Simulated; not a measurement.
## NH on Zr(0001), hcp start, 2x2 cell: work function, bands and core levels

Wanted: core-level shifts and unfolded surface bands for NH on Zr(0001), hcp start, 2x2 cell.

Program: an electronic-structure code. Level of theory: DFT, PBE, plane-wave PAW, default files, scalar-relativistic, in the first sound run; inputs show where later runs differ. Results are calculated unless marked as measured.

## 1. Set-up

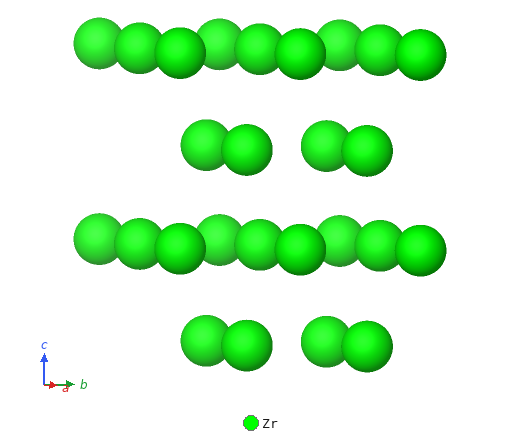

The cell as given, from the side, with the c axis up (zirconium green). 2×2×1 cells are drawn. Some periodic images of atoms are drawn too.

The cell holds 4 atoms: 4 Zr. Cell: a = 3.230 Å, b = 3.230 Å, c = 22.755 Å, α = 90.0°, β = 90.0°, γ = 60.0°. It derives from Zr. Vacuum lies along c.

## 2. The clean face

The clean face is the reference for what the added atoms change.

input.yaml reads:

```yaml
crystal:
  lattice:
    - [3.23, 0.0, 0.0]
    - [1.615, 2.7972620542, 0.0]
    - [0.0, 0.0, 22.755]
  atoms:
    - { symbol: Zr, position: [0.0, 0.0, 0.670402109] }
    - { symbol: Zr, position: [0.666666667, 0.666666667, 0.556800703] }
    - { symbol: Zr, position: [0.0, 0.0, 0.443199297] }
    - { symbol: Zr, position: [0.666666667, 0.666666667, 0.329597891] }
kpoints:
  mp_grid: { grid: [18, 18, 1] }
scf:
  occupations: { method: fermi_dirac, width: 0.05 }
  n_extra_bands: 12
hamiltonian:
  xc: pbe
  pseudopotentials: { kind: paw }
output:
  forces: true
  write_potential: true
  volumetric_format: []
  dos:
    projected: true
    de: 0.05
    e_range: [-30, 12]
    method: { smearing: { sigma: 0.1, scheme: gaussian } }
efield:
  axis: 3
  dipole_correction: true
relax:
  f_tol: 0.03
  max_steps: 50
  constraints: [{ sites: [2, 3] }]
```

Started as:

```sh
$ dft run input.yaml --threads 8 --pin off --max-ram 20480MiB --backend cpu --events-out ev --progress --plain --runs-dir out
```

Numbers of over 12 decimals in the logs are rounded to 6 here.

The log of the run:

```text
scf.n_extra_bands = 12 over 24 filled bands (N_el = 48.0): the run solves 36 bands
Engine: dft, x86_64-unknown-linux-gnu
Pseudopotentials: kind: paw
Pseudopotential: Zr, paw, valence charge 12, recommended cutoff 420 eV (normal), Zr.paw
Functional definition: PBE
  parameter kappa = 0.804
  parameter beta = 0.066725
  exchange = pbe_x(kappa = kappa, mu = beta*pi^2/3)
  correlation = pbe_c(beta = beta)
Crystal: 4 atoms, lattice volume = 205.595 Å³
Basis set: ecut = 420 eV, 4109 PW (Γ), exchange–correlation on 48×48×320 points (8 copies of the dense FFT grid, shifted against one another)
Bands: 36, of which v1, the nominal top of the filled ones, is band 24 counted from 1 (23 counted from 0)
Symmetry: 6 space group operations
k-points: 37 of 324 (time reversal used)
Non-local potential: Zr, projectors of the file, l = 0: 3, l = 1: 2, l = 2: 2, l = 3: 2
PAW form: soft (Blöchl's): semilocal exchange-correlation on the pseudo side does not see the compensation charge
PAW one-centre angular grid: Zr, 590 points (default); XC on 64 Gauss nodes
Initial density: superposition of atomic densities (neutral atoms: chi_scale 0, normalization atom), corrected by the library's trained network
Initial wavefunctions: pseudopotential atomic-orbital guess
Functional: x = pbe(κ = 0.804, μ = 0.219515), c = pbe(β = 0.066725)
SCF iter   1: F=—  HF=-16733.460048 eV  |F-HF|=—  |Δ(HF+E_count)|=         —  Δρ=5.03e-3  dr2=5.61e-1  ethr=1.77e-3  p=0.000 e·Å  D=1.01e-13 V/Å  ΔV_dip=-0.00 eV  dr2_dipole=1.52e-5  V_vac-E_F(+/−)=4.14/4.14 eV  ⟨swp⟩=5.5  Hψ=5623  notcnv=0  defer=12
efield: sawtooth ramp at fractional position 0.9500 (placed from the atoms, in the widest stretch of the axis that holds none; the zero of the levels goes with the place), width 0.1000; the density the first Hamiltonian is built on has a dipole p = 0.000 e·Å; the dipole correction subtracts the counter field D = 1.01e-13 V/Å, which shifts the + side's vacuum level by -0.00 eV against the − side's; the planar-averaged density in the ramp window peaks in size at 7.5e-5 e/Å³
preconditioner: auto → LDOS  [metal: Δε(μ)=0.020 eV  Ē_g=3.546 eV  σ=0.050 eV  W_gap=0.10  n_scr=14 (ndim 8)  ℏωp=10.4 eV  f_vac=0.462  D(μ)=7.38/eV (n_scr^D=72)  β→1.0]
SCF iter   2: F=—  HF=-16733.448032 eV  |F-HF|=—  |Δ(HF+E_count)|=   1.20e-2  Δρ=1.31e-3  dr2=9.06e-3  ethr=1.17e-3  p=0.000 e·Å  D=1.84e-5 V/Å  ΔV_dip=-0.00 eV  dr2_dipole=1.40e-5  V_vac-E_F(+/−)=4.16/4.16 eV  ⟨swp⟩=1.4  Hψ=1648  notcnv=0  defer=34
SCF iter   3: F=—  HF=-16733.448413 eV  |F-HF|=—  |Δ(HF+E_count)|=   3.81e-4  Δρ=4.71e-4  dr2=3.19e-3  ethr=1.89e-5  p=0.000 e·Å  D=2.73e-6 V/Å  ΔV_dip=-0.00 eV  dr2_dipole=2.42e-7  V_vac-E_F(+/−)=4.17/4.17 eV  ⟨swp⟩=2.4  Hψ=1897  notcnv=0  defer=76
SCF iter   4: F=—  HF=-16733.448494 eV  |F-HF|=—  |Δ(HF+E_count)|=   8.05e-5  Δρ=1.88e-4  dr2=2.17e-4  ethr=6.64e-6  p=-0.000 e·Å  D=-2.79e-6 V/Å  ΔV_dip=0.00 eV  dr2_dipole=1.56e-8  V_vac-E_F(+/−)=4.17/4.17 eV  ⟨swp⟩=1.0  Hψ=1254  notcnv=0  defer=76
iter 5 did not close the SCF: its close was put off for the readings that it lacked (scf_convergence_deferred on its scf_iter line)
SCF iter   5: F=-16733.448502 eV  HF=-16733.448500 eV  |F-HF|=1.80e-6  |Δ(HF+E_count)|=   6.88e-6  Δρ=6.21e-5  dr2=1.18e-5  ethr=4.51e-7  p=-0.000 e·Å  D=-1.95e-6 V/Å  ΔV_dip=0.00 eV  dr2_dipole=9.87e-9  V_vac-E_F(+/−)=4.17/4.17 eV  ⟨swp⟩=2.1  Hψ=1652  notcnv=0  defer=76
SCF iter   6: F=-16733.448506 eV  HF=-16733.448506 eV  |F-HF|=3.81e-7  |Δ(HF+E_count)|=   5.38e-6  Δρ=2.07e-5  dr2=1.88e-6  ethr=2.45e-8  p=-0.000 e·Å  D=-9.53e-7 V/Å  ΔV_dip=0.00 eV  dr2_dipole=1.56e-9  V_vac-E_F(+/−)=4.17/4.17 eV  ⟨swp⟩=12.5  Hψ=10876  notcnv=0
WARN: efield: at this solve's end the planar-averaged density reaches 1.23e-5 e/Å³ inside the ramp window [0.9061, 0.0939] (bound 1e-5 e/Å³); the window's nearer edge stands 5.36 Å from this solve's nearest atom along the axis. Its work functions, free energy, forces, stress, dipole, levels and responses can be off, and this figure does not tell by how much. A short vacuum, a low `basis.ecutwfc` or `basis.ecutrho_ratio` and negative occupations (`scf.occupations.method`) can put density there. See the manual's quickstart, § The vacuum guard
SCF 1 converged in 6 iterations: F = -16733.448506 eV  dr2 = 1.88e-6
  greatest PAW one-centre occupation: 0.996 electrons in one spin orbital (limit 2), on the Zr atom at site 3 (counted from 0), in its partial waves of l = 0
relax step   1: F+E_penalty+E_count = -16733.44850620 eV  Δ(F+E_penalty+E_count) = +0.000e0 eV  max|allowed force component| = 6.210e-1 eV/Å  Δτ_max = 0.0000 Å  (6 SCF iters, dr2 threshold 2.25e-5 eV, accepted)
Initial density: handed on by an earlier stage of this run
Initial wavefunctions: those handed on with the density
SCF iter   1: F=—  HF=-16733.588640 eV  |F-HF|=—  |Δ(HF+E_count)|=         —  Δρ=8.11e-3  dr2=1.67e0  ethr=3.10e-3  p=-0.000 e·Å  D=-1.32e-6 V/Å  ΔV_dip=0.00 eV  dr2_dipole=1.89e-1  V_vac-E_F(+/−)=4.16/4.16 eV  ⟨swp⟩=3.8  Hψ=3386  notcnv=0  defer=66
efield: sawtooth ramp at fractional position 0.9500 (handed on by an earlier solve), width 0.1000; the density the first Hamiltonian is built on has a dipole p = -0.000 e·Å; the dipole correction subtracts the counter field D = -1.32e-6 V/Å, which shifts the + side's vacuum level by +0.00 eV against the − side's; the planar-averaged density in the ramp window peaks in size at 1.3e-5 e/Å³
preconditioner: auto → LDOS  [metal: Δε(μ)=0.012 eV  Ē_g=3.621 eV  σ=0.050 eV  W_gap=0.06  n_scr=14 (ndim 8)  ℏωp=10.4 eV  f_vac=0.468  D(μ)=6.92/eV (n_scr^D=58)  β→1.0]
SCF iter   2: F=—  HF=-16733.496095 eV  |F-HF|=—  |Δ(HF+E_count)|=   9.25e-2  Δρ=4.90e-3  dr2=2.39e-1  ethr=3.10e-3  p=0.011 e·Å  D=1.01e-2 V/Å  ΔV_dip=-0.23 eV  dr2_dipole=4.12e-2  V_vac-E_F(+/−)=3.95/4.18 eV  ⟨swp⟩=2.1  Hψ=2208  notcnv=0  defer=74
SCF iter   3: F=—  HF=-16733.477908 eV  |F-HF|=—  |Δ(HF+E_count)|=   1.82e-2  Δρ=1.97e-3  dr2=5.40e-2  ethr=4.98e-4  p=0.005 e·Å  D=4.81e-3 V/Å  ΔV_dip=-0.11 eV  dr2_dipole=9.21e-3  V_vac-E_F(+/−)=4.08/4.19 eV  ⟨swp⟩=2.6  Hψ=2081  notcnv=0  defer=74
SCF iter   4: F=—  HF=-16733.472885 eV  |F-HF|=—  |Δ(HF+E_count)|=   5.02e-3  Δρ=4.36e-4  dr2=5.42e-3  ethr=1.13e-4  p=0.005 e·Å  D=4.41e-3 V/Å  ΔV_dip=-0.10 eV  dr2_dipole=2.12e-3  V_vac-E_F(+/−)=4.09/4.19 eV  ⟨swp⟩=2.3  Hψ=1855  notcnv=0  defer=74
[...]
SCF iter   3: F=—  HF=-16733.493829 eV  |F-HF|=—  |Δ(HF+E_count)|=   3.51e-3  Δρ=7.23e-4  dr2=4.08e-3  ethr=1.16e-4  p=0.001 e·Å  D=1.27e-3 V/Å  ΔV_dip=-0.03 eV  dr2_dipole=1.04e-4  V_vac-E_F(+/−)=4.16/4.19 eV  ⟨swp⟩=2.0  Hψ=1980  notcnv=0  defer=73
SCF iter   4: F=—  HF=-16733.493109 eV  |F-HF|=—  |Δ(HF+E_count)|=   7.20e-4  Δρ=2.02e-4  dr2=1.56e-4  ethr=8.51e-6  p=0.001 e·Å  D=8.64e-4 V/Å  ΔV_dip=-0.02 eV  dr2_dipole=3.19e-5  V_vac-E_F(+/−)=4.17/4.19 eV  ⟨swp⟩=2.1  Hψ=1970  notcnv=0  defer=75
SCF iter   5: F=-16733.493143 eV  HF=-16733.493151 eV  |F-HF|=8.33e-6  |Δ(HF+E_count)|=   4.28e-5  Δρ=6.62e-5  dr2=1.64e-5  ethr=3.68e-8  p=0.001 e·Å  D=6.28e-4 V/Å  ΔV_dip=-0.01 eV  dr2_dipole=1.21e-6  V_vac-E_F(+/−)=4.17/4.18 eV  ⟨swp⟩=14.5  Hψ=11626  notcnv=0
WARN: efield: at this solve's end the planar-averaged density reaches 1.04e-5 e/Å³ inside the ramp window [0.9048, 0.0927] (bound 1e-5 e/Å³); the window's nearer edge stands 5.39 Å from this solve's nearest atom along the axis. Its work functions, free energy, forces, stress, dipole, levels and responses can be off, and this figure does not tell by how much. A short vacuum, a low `basis.ecutwfc` or `basis.ecutrho_ratio` and negative occupations (`scf.occupations.method`) can put density there. See the manual's quickstart, § The vacuum guard
SCF 3 converged in 5 iterations: F = -16733.493143 eV  dr2 = 1.64e-5
relax step   3: F+E_penalty+E_count = -16733.49314300 eV  Δ(F+E_penalty+E_count) = -2.055e-2 eV  max|allowed force component| = 6.888e-2 eV/Å  Δτ_max = 0.0614 Å  (5 SCF iters, dr2 threshold 1.77e-5 eV, accepted)
SCF iter   1: F=—  HF=-16733.494417 eV  |F-HF|=—  |Δ(HF+E_count)|=         —  Δρ=6.56e-4  dr2=1.44e-2  ethr=2.00e-4  p=0.001 e·Å  D=6.28e-4 V/Å  ΔV_dip=-0.01 eV  dr2_dipole=3.05e-3  V_vac-E_F(+/−)=4.17/4.18 eV  ⟨swp⟩=2.2  Hψ=2245  notcnv=0  defer=72
efield: sawtooth ramp at fractional position 0.9488 (handed on by an earlier solve), width 0.1000; the density the first Hamiltonian is built on has a dipole p = 0.001 e·Å; the dipole correction subtracts the counter field D = 6.28e-4 V/Å, which shifts the + side's vacuum level by -0.01 eV against the − side's; the planar-averaged density in the ramp window peaks in size at 1.0e-5 e/Å³
preconditioner: auto → LDOS  [metal: Δε(μ)=0.013 eV  Ē_g=3.573 eV  σ=0.050 eV  W_gap=0.07  n_scr=14 (ndim 8)  ℏωp=10.4 eV  f_vac=0.465  D(μ)=7.40/eV (n_scr^D=72)  β→1.0]
SCF iter   2: F=—  HF=-16733.493858 eV  |F-HF|=—  |Δ(HF+E_count)|=   5.59e-4  Δρ=3.31e-4  dr2=9.55e-4  ethr=3.00e-5  p=0.001 e·Å  D=1.10e-3 V/Å  ΔV_dip=-0.02 eV  dr2_dipole=1.00e-6  V_vac-E_F(+/−)=4.16/4.18 eV  ⟨swp⟩=1.0  Hψ=1628  notcnv=0  defer=72
SCF iter   3: F=—  HF=-16733.493818 eV  |F-HF|=—  |Δ(HF+E_count)|=   3.98e-5  Δρ=1.34e-4  dr2=1.77e-4  ethr=1.99e-6  p=0.001 e·Å  D=8.84e-4 V/Å  ΔV_dip=-0.02 eV  dr2_dipole=2.48e-6  V_vac-E_F(+/−)=4.16/4.18 eV  ⟨swp⟩=2.1  Hψ=1839  notcnv=0  defer=72
SCF iter   4: F=—  HF=-16733.493799 eV  |F-HF|=—  |Δ(HF+E_count)|=   1.94e-5  Δρ=2.85e-5  dr2=8.63e-6  ethr=3.69e-7  p=0.001 e·Å  D=9.43e-4 V/Å  ΔV_dip=-0.02 eV  dr2_dipole=9.20e-7  V_vac-E_F(+/−)=4.16/4.18 eV  ⟨swp⟩=2.2  Hψ=1732  notcnv=0  defer=72
SCF iter   5: F=—  HF=-16733.493673 eV  |F-HF|=—  |Δ(HF+E_count)|=   1.26e-4  Δρ=8.76e-6  dr2=3.06e-7  ethr=1.80e-8  p=0.001 e·Å  D=9.68e-4 V/Å  ΔV_dip=-0.02 eV  dr2_dipole=4.04e-10  V_vac-E_F(+/−)=4.16/4.18 eV  ⟨swp⟩=1.7  Hψ=1507  notcnv=0  defer=72
SCF iter   6: F=-16733.493673 eV  HF=-16733.493673 eV  |F-HF|=4.33e-9  |Δ(HF+E_count)|=   9.12e-8  Δρ=2.43e-6  dr2=2.10e-8  ethr=2.08e-10  p=0.001 e·Å  D=9.75e-4 V/Å  ΔV_dip=-0.02 eV  dr2_dipole=1.42e-9  V_vac-E_F(+/−)=4.16/4.18 eV  ⟨swp⟩=12.7  Hψ=9100  notcnv=0
WARN: efield: at this solve's end the planar-averaged density reaches 1.02e-5 e/Å³ inside the ramp window [0.9048, 0.0927] (bound 1e-5 e/Å³); the window's nearer edge stands 5.39 Å from this solve's nearest atom along the axis. Its work functions, free energy, forces, stress, dipole, levels and responses can be off, and this figure does not tell by how much. A short vacuum, a low `basis.ecutwfc` or `basis.ecutrho_ratio` and negative occupations (`scf.occupations.method`) can put density there. See the manual's quickstart, § The vacuum guard
SCF 4 converged in 6 iterations: F = -16733.493673 eV  dr2 = 2.10e-8
relax step   4: F+E_penalty+E_count = -16733.49367287 eV  Δ(F+E_penalty+E_count) = -5.299e-4 eV  max|allowed force component| = 2.473e-2 eV/Å  Δτ_max = 0.0110 Å  (6 SCF iters, accepted)
NSCF: frozen V_eff on 37 k-points
the band table was solved once a step of the walk had ended and its energy, with any forces and stress, was formed, with the checks that follow a solve (6173 applications of the Hamiltonian). They found nothing against the state; the energy, forces and stress were not computed again (output.eigenvalues in the input reference)
WARN: The output density's exchange-correlation potential varies sharply where the density is thin. Do not read a vacuum level from v_tot or v_xc, or from such a field of the output density. On a cell that repeats whose density bears no net charge and no dipole along the vacuum's axis use v_es (v_loc + v_h of the components); under efield.dipole_correction with no amplitude use v_es + v_field, which holds any externa [...]
SCF converged after 6 iterations
Free energy (F): -16733.493673 eV
Harris-Foulkes:  -16733.493673 eV  (|F-HF|=4.33e-9)
Internal energy: -16733.434026 eV  (E = F + TS)
E sigma→0 (E₀):  -16733.463850 eV
Entropy (-TS):   -0.059646 eV (-14.912 meV/atom)
Fermi energy:    4.185519 eV
Dipole field:    D = 0.001025 V/Å  (p = 0.001164 e·Å, saw-weighted, corrected)
Work function:   Φ+ = 4.1589 eV   Φ− = 4.1823 eV
Levels:          The Fermi level and band energies are counted from a zero that moves with the ramp; work functions are not
Vacuum region:   at the solve's end the planar-averaged density reaches 1.02e-5 e/Å³ inside the ramp window [0.9048, 0.0927] (bound 1e-5 e/Å³)
--- Per-component energies (eV) ---
  E_band       = -857.750131
  E_kinetic    = 1325.804289
  E_local      = -29614.392172  (includes V_loc(G=0)·N_el)
  E_nonlocal   = 323.541959
  E_hartree    = 14094.152964
  E_xc         = -642.804210
  E_vxc        = -758.561523  (∫ρ·V_xc dr)
  E_paw        = -11816.647276  (= ΣΔE_a)
  E_vpaw       = -322.451350  (= ΣTr[D̂ρ^β])
  E_aug_tail   = 0.000098  (compensation charges beyond the density's cutoff)
  E_efield     = 0.000001  (sawtooth field / dipole correction)
  E_vefield    = -0.001702  (∫n·V_field dr)
  E_ewald      = 9596.910322
  E_smearing   = -0.059646  (= −TS)
  E_closure    = -0.000000  (closes the sum)
  Σ components = -16733.493673   (vs F -16733.493673, Δ=0.00e0)
--- Forces (eV/Å), atoms counted from 1 ---
  atom   1  Zr    -0.00000000     0.00000000     0.00304958
  atom   2  Zr     0.00000000    -0.00000000    -0.02472732
  atom   3  Zr     0.00000000     0.00000000    -0.50665700
  atom   4  Zr    -0.00000000     0.00000000     0.52829718
  max |Σ_I F_I| component: 3.76e-5 eV/Å
--- Band table (eV; the first three rows and the last of 37) ---
  k-point 0: bands = [... 20 lower, 3.9329, 4.2358, 4.7262, 4.8150, 4.9547, 4.9547, 5.0520, 5.0520, ... 8 higher]
  k-point 1: bands = [... 20 lower, 3.8918, 4.2370, 4.6202, 4.6880, 4.9041, 5.0092, 5.0217, 5.1219, ... 8 higher]
  k-point 2: bands = [... 20 lower, 3.7568, 4.1526, 4.3788, 4.4838, 4.6935, 4.8426, 5.1105, 5.2078, ... 8 higher]
  k-point 36: bands = [... 20 lower, 3.1487, 3.3630, 3.4368, 4.2308, 4.2468, 4.2951, 4.3473, 4.4526, ... 8 higher]
--- Relaxed structure (4 steps of the walk, 4 accepted, 0 SCFs on fresh bases) ---
  F+E_penalty+E_count = -16733.49367287 eV   max|allowed force component| = 2.473e-2 eV/Å
  atoms:
    - { symbol: Zr, position: [7.259945355846262e-19, 0, 0.667617] }
    - { symbol: Zr, position: [0.666667, 0.666667, 0.560772] }
    - { symbol: Zr, position: [0.0, 0.0, 0.443199] }
    - { symbol: Zr, position: [0.666667, 0.666667, 0.329598] }
```

The job ended after 5 s (8 threads of Intel Xeon 6975P-C (Granite Rapids), shared host; peak memory 0.88 GiB; 35 s of CPU time).

The steps of the relaxation:

| step | energy less that of the first step (eV) | largest force component (eV/Å) |
| --- | --- | --- |
| 1 | 0.0000 | 0.6210 |
| 2 | -0.0241 | 0.5316 |
| 3 | -0.0446 | 0.0689 |
| 4 | -0.0452 | 0.0247 |

The run keeps the 6 symmetry operations that it works with, so distortions that break them were not tested.

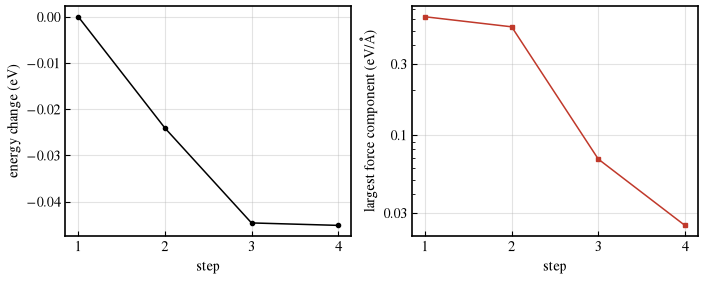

Energy and largest force along the relaxation.

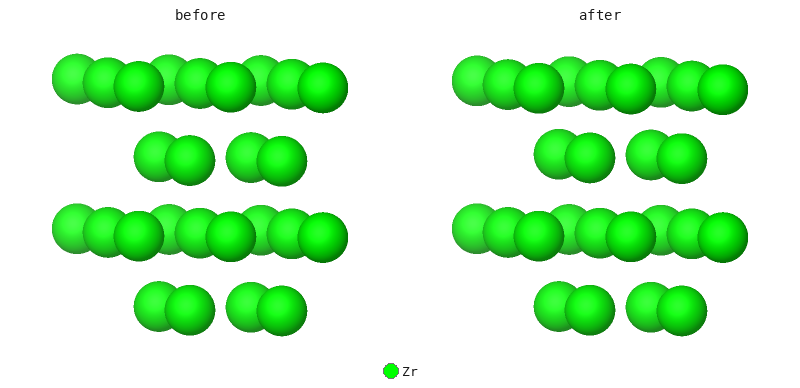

Before and after, at one scale.

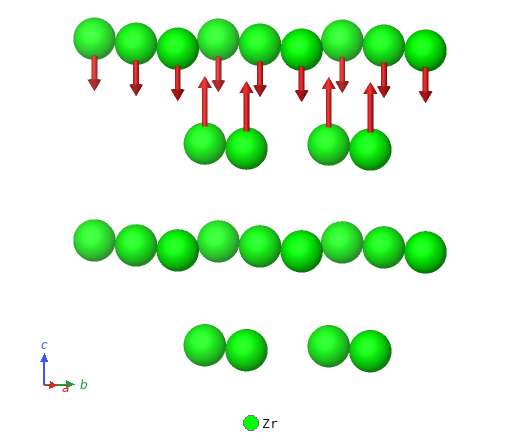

Displacements in the relaxation, exaggerated; the longest in the cell stands for 0.09 Å. 2×2×1 cells are drawn. Some periodic images of atoms are drawn too.

The atoms that moved most (Å):

| atom | dx | dy | dz | length |
| --- | --- | --- | --- | --- |
| Zr2 | 0.000 | 0.000 | 0.090 | 0.090 |
| Zr1 | 0.000 | 0.000 | -0.063 | 0.063 |

The relaxed structure:

```cif
data_structure
_symmetry_space_group_name_H-M 'P 1'
_symmetry_Int_Tables_number 1
_cell_length_a 3.2300
_cell_length_b 3.2300
_cell_length_c 22.7550
_cell_angle_alpha 90.000
_cell_angle_beta 90.000
_cell_angle_gamma 60.000
_cell_volume 205.59
loop_
_atom_site_label
_atom_site_type_symbol
_atom_site_fract_x
_atom_site_fract_y
_atom_site_fract_z
_atom_site_occupancy
Zr1 Zr 0.00000 0.00000 0.66762 1
Zr2 Zr 0.66667 0.66667 0.56077 1
Zr3 Zr 0.00000 0.00000 0.44320 1
Zr4 Zr 0.66667 0.66667 0.32960 1
```

This step gave:

```yaml
free_energy: -16733.4937 eV
energy_at_zero_smearing: -16733.4638 eV
smearing_term_ts: 0.05965 eV
fermi_energy: 4.186 eV
symmetry_operations: 6
zero_of_energy: Fermi level
share_of_occupied_states_in_no_projected_shell: 0.0069 of the occupied states in the window
dos_at_the_fermi_level: 7.377 states/eV/cell
work_function_upper_face: 4.159 eV
work_function_lower_face: 4.181 eV
```

The planar mean, electrostatic potential oscillates, so the rows of the table below give means over windows of 2.5 Å about each position, cut where the curve ends. Its maxima inside the range that stand out by 2 % of the span (Å: eV): 8.8: -0.0689, 11.4: 0.223, 13.9: -1.02. Its minima: 7.5: -18.1, 10.1: -17.9, 12.8: -17.8, 15.2: -18.1.

From the Fermi level. The planar mean, electrostatic potential by z; means over each step:

| z (Å) | planar mean, electrostatic potential (eV) |
| --- | --- |
| 0.0 | 4.18 |
| 2.5 | 4.18 |
| 5.0 | 3.47 |
| 7.5 | -8.69 |
| 10.0 | -8.52 |
| 12.5 | -8.43 |
| 15.0 | -8.88 |
| 17.5 | 3.11 |
| 20.0 | 4.16 |
| 22.5 | 4.16 |

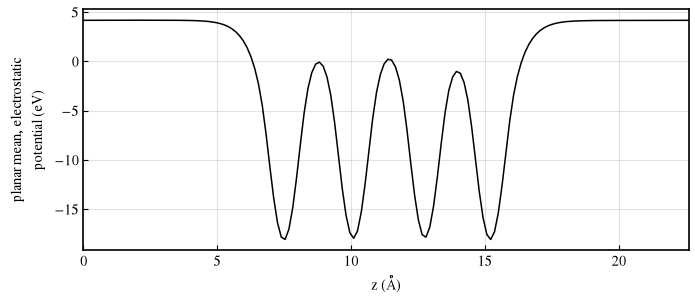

Planar mean, electrostatic potential, plotted against z.

Recipe: projected DOS times atomic cross section and asymmetry factor (linear light, 54.7° from the polarisation), occupied states only, Fermi edge at 300 K, a Lorentzian width of 0.05 eV growing by 0.03 eV per eV of binding energy, and a resolution of 0.2 eV. Each atom is damped by exp[−depth/(λ cos θ)], θ = 75° from the normal, λ from the universal curve. Curves are cut 10 eV under the photon energy, above any shell that the free atom's threshold puts out of reach, or at the lower edge of the window: 11.2 eV at 21.2 eV, 29.1 eV at 100 eV, 29.1 eV at 1486.7 eV, 29.1 eV at 5950 eV and 29.1 eV at 9251.7 eV. Matrix elements of the solid and inelastic losses aren't modelled, nor non-dipole terms, which matter above 3 keV.

How the area divides among the shells (%):

| shell | 21.2 eV | 100 eV | 1486.7 eV | 5950 eV | 9251.7 eV |
| --- | --- | --- | --- | --- | --- |
| Zr 5s | 0.2 | 2.9 | 1.3 | 2.6 | 3.5 |
| Zr 4p | 0.0 | 78.5 | 87.3 | 94.3 | 94.4 |
| Zr 4d | 99.7 | 18.5 | 11.4 | 3.1 | 2.0 |

Cross sections used, in Mb an electron:

| shell | 21.2 eV | 100 eV | 1486.7 eV | 5950 eV | 9251.7 eV |
| --- | --- | --- | --- | --- | --- |
| Zr 5s | 0.033 | 0.016 | 2.2e-4 | 1.5e-5 | 5.6e-6 |
| Zr 4p | - | 0.067 | 0.0024 | 8.2e-5 | 2.3e-5 |
| Zr 4d | 5.5 | 0.029 | 5.6e-4 | 4.9e-6 | 8.7e-7 |

At the Fermi level the DOS is 7.38 states/eV a cell, and on the broadened curves Zr 4d holds 86 % of the total there.

(Continued in part 2 of 5.)

[Logs are printed without paths, hosts, clocks, repeated set-up lines and the standing remarks that a program may print on its own settings, such as how far it seeks lower states.]

[Hosts, paths, dates, database ids (printed as entryN), source tags and the programs' standing remarks are cut or masked in the printed files.]

[Maps of the electrostatic potential energy from the program leave out the sawtooth potential of an applied field or a dipole correction, so their vacuum need not be flat; work functions include it.]
